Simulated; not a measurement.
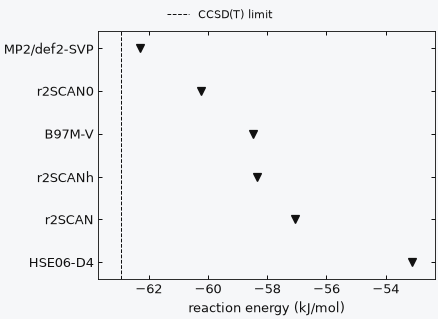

Electronic reaction energy of CH₅BClFSSi (BCS[SiH](F)Cl) + HBr (Br) → BH₂Br (BBr) + CH₄ClFSSi (CS[SiH](F)Cl) (SMILES in brackets) at several levels (functionals in def2-TZVPP unless a basis is named), isolated molecules at PBE0-D4 triple-zeta geometries, minima by their frequencies, no zero-point or thermal terms. The line is frozen-core CCSD(T) at the basis limit (MP2 extrapolated from triple and quadruple zeta, plus CCSD(T) less MP2 in a smaller set). No dispersion term is added to r2SCAN0, r2SCANh and r2SCAN. The distance of MP2/def2-SVP to the limit includes basis error.

What range do the values span, the line included?

Answer. From −62.9 kJ/mol (CCSD(T) limit) to −53.1 kJ/mol (HSE06-D4).

What do zero-point energy and temperature add?

Answer. Zero-point change 6.9 kJ/mol; at 298.15 K and 1 bar the CCSD(T) limit plus thermal terms gives an enthalpy of reaction of −56.1 and a free energy of −67.2 kJ/mol (harmonic PBE0-D4 modes, ideal gas).

Caveats: no scalar relativity up to krypton; outer-core shells are correlated without core-valence functions, which makes the correlated values less sure; one conformer of each flexible molecule.
